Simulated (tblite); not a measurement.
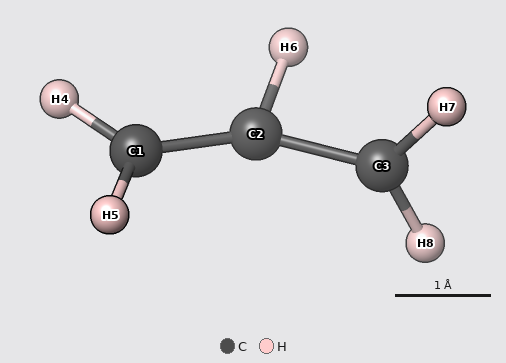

*The input geometry (ball-and-stick view, seen at a tilt; atoms are numbered from 1 in the order of the input).*

Bond lengths as drawn: C–C 1.31 to 1.37 Å and C–H 1.08 to 1.15 Å.

Saddle-point search, with input and output: C3H5 (charge +1)

- system: C3H5, charge +1, SMILES C=C[CH2+]
- method: GFN2-xTB saddle search (eigenvector following) and harmonic vibrations, gas phase (tblite 0.8.0)

## The input
```
{"job": {"xc": "GFN2-xTB", "basis": "xTB", "kind": "saddle"}, "charge": 1, "multiplicity": 1}
C     -0.851287    -0.284314    -1.004748
C     -0.168805     0.059210     0.056991
C      1.018946     0.235177     0.724353
H     -1.919426    -0.181156    -1.094905
H     -0.349938    -0.772406    -1.830770
H     -0.697642     0.279272     1.048931
H      1.333053    -0.457192     1.500546
H      1.635100     1.121408     0.599603
```

The first line tells a small driver script what to run in tblite; the rest is the geometry in Å.

Launch command:
```bash
OMP_NUM_THREADS=1 python <driver script> task.json out
```

## Log
```
step      E/eV     max force
  0    -228.10714   0.4184
  1    -228.14428   0.1298
  2    -228.14717   0.0602
  3    -228.14733   0.0083
  4    -228.14734   0.0028
lowest wavenumbers (cm-1): -702.8 362.8 446.5 777.5 876.4 891.8
```

## Trajectory as extended XYZ (Å, eV, eV/Å), 5 frames, from step=0 to step=4
```
8
Properties=species:S:1:pos:R:3:forces:R:3 step=0 energy=-228.10714
C    -0.8513   -0.2843   -1.0047   -0.0360   0.0920   0.0430
C    -0.1688    0.0592    0.0570    0.2210  -0.3550   0.0130
C     1.0189    0.2352    0.7244   -0.2800   0.1670   0.0960
H    -1.9194   -0.1812   -1.0949   -0.0650   0.0560  -0.0110
H    -0.3499   -0.7724   -1.8308    0.0060   0.0470  -0.0340
H    -0.6976    0.2793    1.0489    0.1480  -0.0280  -0.0570
H     1.3331   -0.4572    1.5005   -0.0410   0.0190   0.0670
H     1.6351    1.1214    0.5996    0.0470   0.0030  -0.1170
8
Properties=species:S:1:pos:R:3:forces:R:3 step=1 energy=-228.14428
C    -0.8499   -0.2767   -1.0199    0.0430   0.0290   0.1000
C    -0.1498   -0.0113    0.0546    0.0450  -0.1110  -0.0500
C     1.0050    0.2366    0.7459   -0.0700   0.0360   0.0330
H    -1.9162   -0.1233   -1.0990    0.0310   0.0240   0.0070
H    -0.3758   -0.7651   -1.8628   -0.0170   0.0160  -0.0030
H    -0.6522    0.2166    1.0620    0.0370   0.0050  -0.0260
H     1.3222   -0.3927    1.5762   -0.0270   0.0620  -0.0630
H     1.6168    1.1159    0.5431   -0.0420  -0.0630   0.0020
8
Properties=species:S:1:pos:R:3:forces:R:3 step=2 energy=-228.14717
C    -0.8451   -0.2745   -1.0222    0.0040   0.0050   0.0270
C    -0.1420   -0.0355    0.0568    0.0020  -0.0130  -0.0100
C     1.0024    0.2372    0.7510    0.0080  -0.0050   0.0100
H    -1.9084   -0.0950   -1.0959    0.0390  -0.0020   0.0070
H    -0.3874   -0.7662   -1.8724   -0.0090   0.0110   0.0110
H    -0.6503    0.1868    1.0606   -0.0080   0.0010  -0.0070
H     1.3212   -0.3651    1.5988   -0.0170   0.0350  -0.0460
H     1.6096    1.1123    0.5234   -0.0190  -0.0320   0.0090
8
Properties=species:S:1:pos:R:3:forces:R:3 step=3 energy=-228.14733
C    -0.8442   -0.2755   -1.0218   -0.0020   0.0020  -0.0020
C    -0.1408   -0.0375    0.0561    0.0030  -0.0040  -0.0020
C     1.0018    0.2370    0.7513   -0.0070  -0.0040  -0.0020
H    -1.9063   -0.0938   -1.0939    0.0050  -0.0010   0.0010
H    -0.3889   -0.7661   -1.8733   -0.0010   0.0030   0.0030
H    -0.6496    0.1880    1.0592    0.0000   0.0020   0.0020
H     1.3206   -0.3640    1.5975    0.0010   0.0000   0.0020
H     1.6075    1.1119    0.5248    0.0010   0.0030  -0.0020
8
Properties=species:S:1:pos:R:3:forces:R:3 step=4 energy=-228.14734
C    -0.8440   -0.2752   -1.0219    0.0020   0.0000   0.0020
C    -0.1409   -0.0384    0.0564   -0.0020   0.0000  -0.0020
C     1.0016    0.2367    0.7513    0.0020   0.0010   0.0010
H    -1.9059   -0.0934   -1.0937   -0.0010   0.0000   0.0000
H    -0.3889   -0.7655   -1.8735    0.0010   0.0000   0.0000
H    -0.6499    0.1875    1.0594    0.0000   0.0000   0.0000
H     1.3208   -0.3632    1.5984   -0.0010   0.0010  -0.0010
H     1.6072    1.1115    0.5235    0.0000  -0.0010   0.0010
```

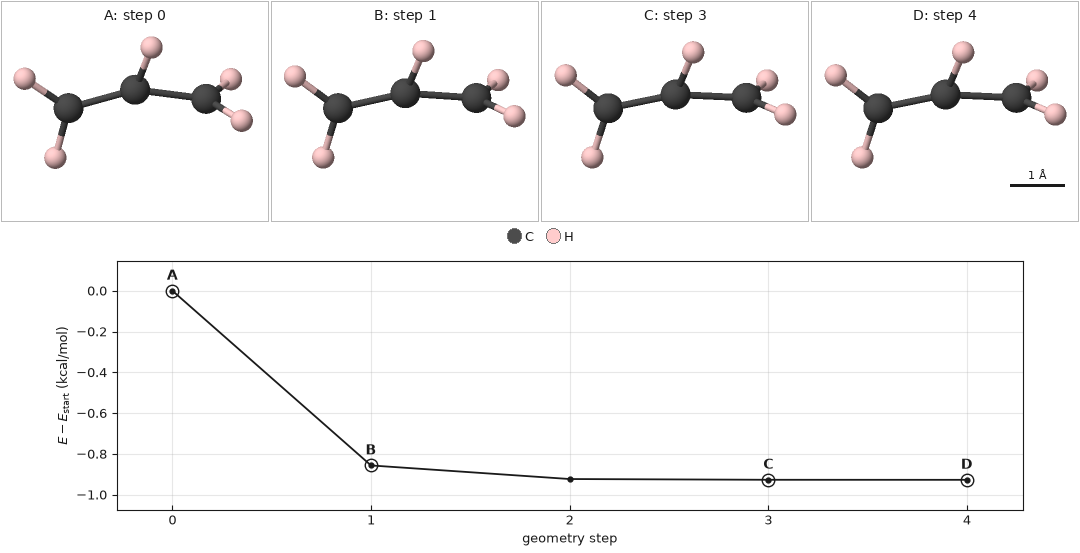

*Frames of the saddle-point search (ball-and-stick view, seen at a tilt) above the curves, on which the letters mark them (steps are counted from 0).*

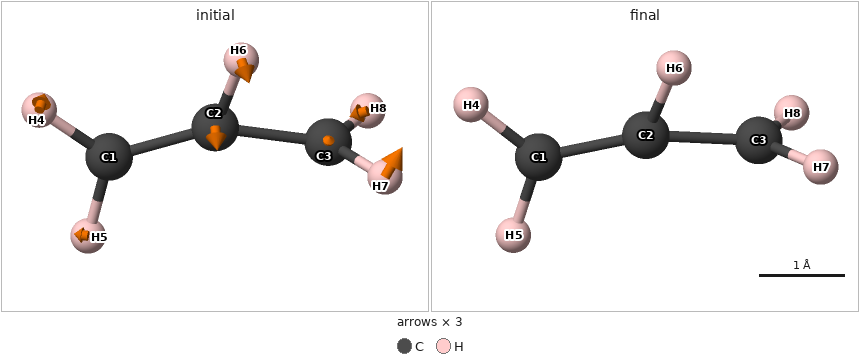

*Before (left) and after (right) the saddle-point search, at one scale (ball-and-stick view, seen at a tilt). The orange arrows give the displacements, magnified 3 times.*

Over 4 geometry steps the energy falls by 0.93 kcal/mol. The largest force component goes from 0.35 to 0.002 eV/Å. H7 moves most after the best rigid fit: 0.14 Å. Largest moves by element: H 0.14 Å, C 0.10 Å. Among the contacts that change: C2–C3 1.374 → 1.365 Å. Among the angles that change: C3–C2–H6 87.4° → 83.5°, C1–C2–C3 151.5° → 154.9°. (Atoms are counted from 1 in the order of the input.)

## Results in brief

```csv
quantity,value
outcome,converged
total energy,−228.1473 eV
point group,C1
hardware,"1 CPU thread, shared host"
peak memory,0.19 GiB
```

Run time: the tblite run behind this (8 atoms in its input) took 0.42 s of wall time on one thread of Intel Xeon Platinum 8488C. The machine was shared with other jobs.
